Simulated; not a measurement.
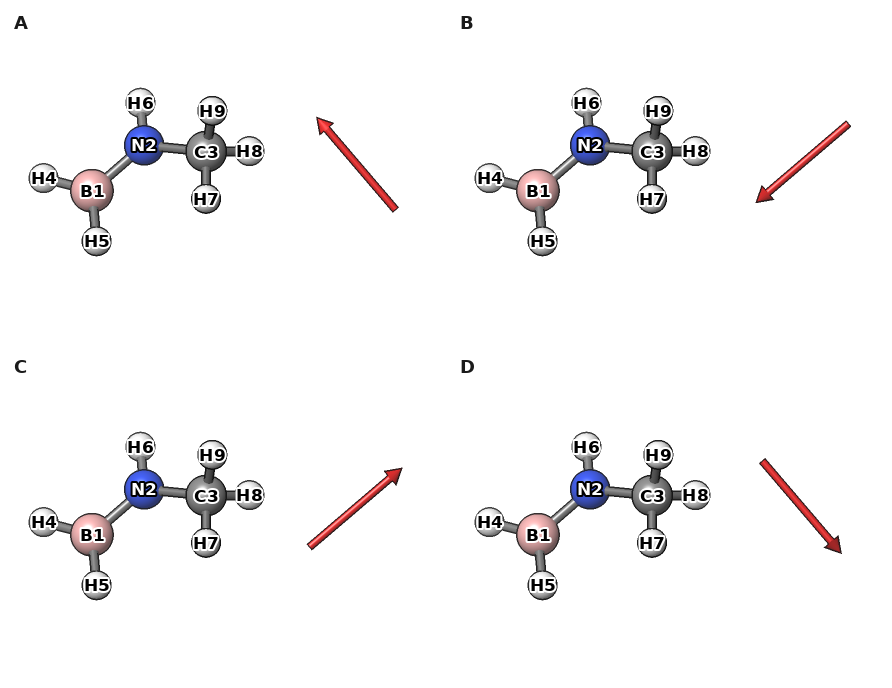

The same molecule four times, each with an arrow. The computed structure is the end point of a PBE0-D4/def2-TZVP optimisation. Level of theory: RKS PBE0-D4/def2-TZVP.

Which arrow points along the dipole moment, from the negative to the positive end?

C. The dipole moment is 2.08 D; it points from the side of H4, H5 to the side of H8, H9 (the outermost atoms at the two ends).

The PBE0-D4/def2-TZVP vibrational analysis behind this (9 atoms in its input) needed 21 s of wall time on 8 threads of Arm Neoverse V1. The host was shared with other jobs. The program was a development build.
